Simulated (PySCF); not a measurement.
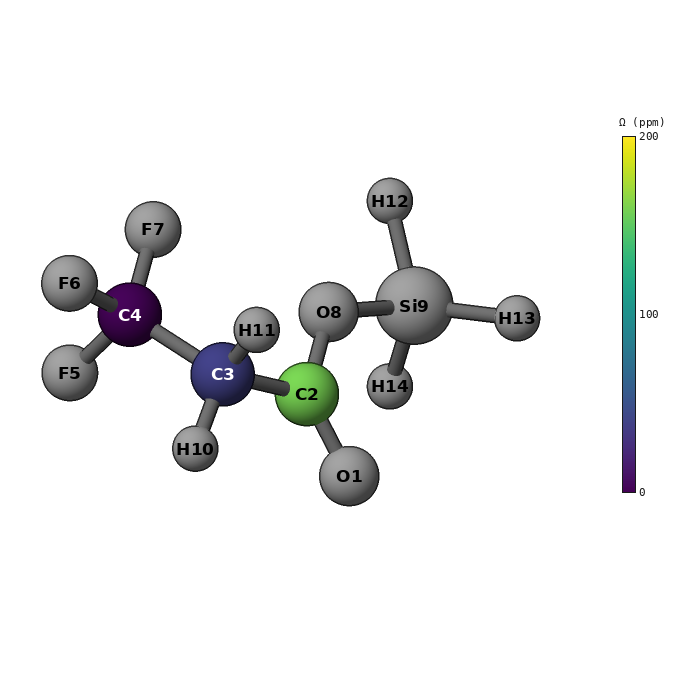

The C atoms are coloured by the span of their shielding tensor. Geometry: an image of a reaction path computed with GFN2-xTB, not a minimum. Level of theory: GIAO PBE0/pcSseg-1 NMR shielding, non-relativistic, gas phase (PySCF 2.14.0). Principal shieldings σ11 ≤ σ22 ≤ σ33, span Ω = σ33 − σ11, skew κ = 3(σiso − σ22)/Ω.

**Which C atom has the most anisotropic shielding?**

C2, with a span of 159 ppm.

Give the shielding tensors of the C atoms.

| atom | σ11 | σ22 | σ33 | σiso | Ω | κ |
| --- | --- | --- | --- | --- | --- | --- |
| C2 | −83.0 | 60.3 | 76.2 | 17.8 | 159.2 | −0.80 |
| C3 | 122.5 | 139.6 | 161.3 | 141.1 | 38.8 | 0.11 |
| C4 | 52.9 | 53.6 | 55.1 | 53.9 | 2.3 | 0.38 |

Shieldings and span in ppm.

Run time: the PBE0/pcSseg-1 NMR shielding run behind this (14 atoms in its input) needed 23 s (wall time) on one thread of Arm Neoverse V1, with a peak memory of 0.9 GiB. The host was shared, so the time is rough.
